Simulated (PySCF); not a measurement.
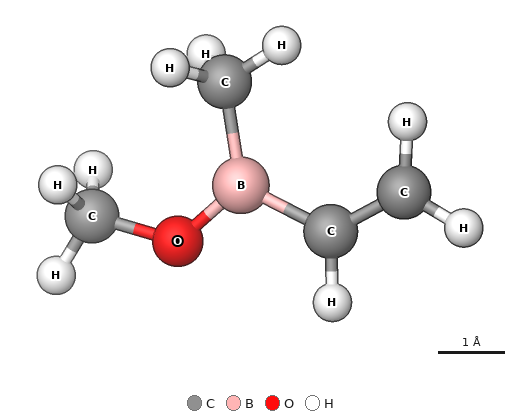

The structure as given in the input (ball-and-stick view, seen at a tilt). Bond lengths as drawn: B–C 1.57 to 1.59 Å, B–O 1.34 Å, C–C 1.33 Å, C–H 1.08 to 1.09 Å and C–O 1.40 Å.

C4H9BO: NMR shielding calculation

The run: NMR shielding calculation of C4H9BO, SMILES C=CB(C)OC. Method and program: GIAO PBE0/pcSseg-1 NMR shielding, non-relativistic, gas phase (PySCF 2.14.0).

The geometry comes from this level: GFN2-xTB. Figures and captions count atoms from 1; the log counts them from 0 in places.

**Input**
```
{"job": {"kind": "nmr", "xc": "PBE0", "basis": "pcSseg-1", "pop": false}, "charge": 0, "multiplicity": 1}
C      2.297858    -1.270940     0.552002
C      0.972731    -1.341337     0.506936
B     -0.011188    -0.189070     0.098741
C      0.461792     1.273190    -0.325542
O     -1.306488    -0.542757     0.134913
C     -2.374315     0.309911    -0.186403
H      2.916892    -2.106533     0.842007
H      2.828781    -0.367361     0.298384
H      0.512656    -2.286086     0.776115
H      0.131577     1.506771    -1.337490
H      0.019292     2.027448     0.324620
H      1.537872     1.407518    -0.294860
H     -3.300004    -0.256752    -0.074336
H     -2.398606     1.175360     0.481656
H     -2.293264     0.668627    -1.216238
```

The first line tells a small driver script what to run in PySCF; the rest is the geometry in Å.

Machine: 1 CPU thread, shared host.

Command:
```bash
OMP_NUM_THREADS=1 python <driver script> task.json out
```

**The program's output**
```
coarse grid: 12096 points
cycle   1  E = -257.4691495278  dE =  5.513e-01  |g| = 6.385e-01  |ddm| = 3.213e+00
cycle   2  E = -257.3919052800  dE =  7.724e-02  |g| = 9.097e-01  |ddm| = 1.208e+00
cycle   3  E = -257.5527835189  dE = -1.609e-01  |g| = 1.412e-01  |ddm| = 7.864e-01
cycle   4  E = -257.5569684581  dE = -4.185e-03  |g| = 2.802e-02  |ddm| = 1.135e-01
cycle   5  E = -257.5571443771  dE = -1.759e-04  |g| = 8.487e-03  |ddm| = 2.413e-02
cycle   6  E = -257.5571580242  dE = -1.365e-05  |g| = 4.228e-03  |ddm| = 9.064e-03
cycle   7  E = -257.5571625274  dE = -4.503e-06  |g| = 4.410e-04  |ddm| = 3.102e-03
final grid: 115600 points
cycle   8  E = -257.6015539821  dE = -3.021e-05  |g| = 1.137e-02  |ddm| = 2.358e-02
cycle   9  E = -257.6015289325  dE =  2.505e-05  |g| = 1.645e-02  |ddm| = 1.663e-02
cycle  10  E = -257.6015804326  dE = -5.150e-05  |g| = 1.955e-03  |ddm| = 1.034e-02
cycle  11  E = -257.6015812431  dE = -8.105e-07  |g| = 1.557e-04  |ddm| = 1.584e-03
cycle  12  E = -257.6015812457  dE = -2.537e-09  |g| = 1.127e-04  |ddm| = 1.789e-04
cycle  13  E = -257.6015812487  dE = -3.015e-09  |g| = 3.198e-05  |ddm| = 9.285e-05
cycle  14  E = -257.6015812489  dE = -2.668e-10  |g| = 5.999e-06  |ddm| = 3.384e-05
```

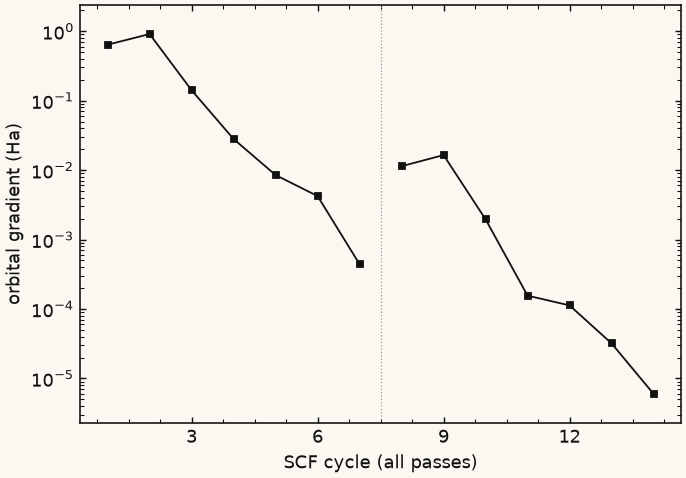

Convergence of the self-consistent field: orbital gradient against the SCF cycle. The dotted line marks the change from a coarse to the final integration grid. The first 7 cycles use a coarse grid, the final grid takes over at cycle 8, and the field converges after 14 cycles in all.

```
converged SCF energy = -257.6015812489

GIAO shielding tensors (ppm)
atom      isotropic    diamagn.    paramagn.     s11        s22        s33       span
  0 C       42.238     255.103    -212.864    -85.925     46.213    166.427    252.352
  1 C       37.281     258.740    -221.459    -81.402     26.737    166.509    247.911
  2 B       55.308     192.405    -137.097     18.425     53.788     93.711     75.286
  3 C      190.187     256.398     -66.211    177.426    190.254    202.882     25.456
  4 O      166.794     394.548    -227.754    -41.044    188.507    352.917    393.961
  5 C      131.565     244.077    -112.512    106.672    108.166    179.855     73.183
  6 H       25.213      28.803      -3.590     22.549     24.759     28.331      5.782
  7 H       25.311      32.932      -7.621     21.972     24.670     29.290      7.318
  8 H       25.269      32.181      -6.912     22.086     24.738     28.982      6.897
  9 H       31.634      32.488      -0.855     27.043     29.953     37.905     10.863
 10 H       31.629      32.416      -0.787     27.023     30.005     37.859     10.836
 11 H       30.786      33.333      -2.547     26.140     29.335     36.884     10.744
 12 H       27.550      27.721      -0.171     23.548     26.210     32.892      9.344
 13 H       27.850      29.482      -1.631     24.276     26.363     32.912      8.636
 14 H       27.857      29.577      -1.720     24.260     26.422     32.889      8.628
```

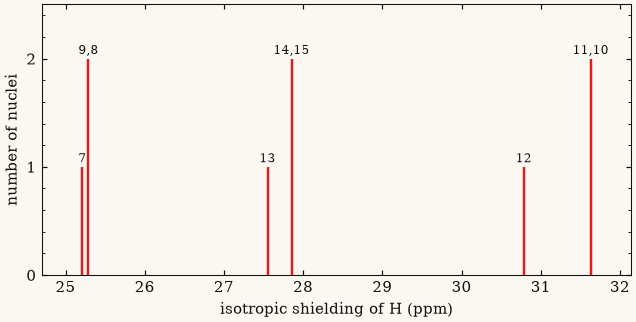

Isotropic shieldings of the hydrogen nuclei in this fixed geometry, labelled by atom number; shielding grows to the right, so chemical shift grows to the left. The least shielded is H7 (25.2 ppm), the most shielded H10 (31.6 ppm).

**Key numbers**

| quantity | value |
| --- | --- |
| outcome | converged |
| total energy | −257.601581 hartree |
| HOMO | −7.68 eV |
| LUMO | −0.73 eV |
| dipole moment | 1.46 D |
| isotropic shielding, C | 37.3 to 190.2 ppm |
| isotropic shielding, B | 55.3 ppm |
| isotropic shielding, O | 166.8 ppm |
| isotropic shielding, H | 25.2 to 31.6 ppm |
| wall time | 21 s |
| peak memory | 0.72 GiB |

Hardware: one thread of Intel Xeon Platinum 8488C. The machine was shared with other jobs.
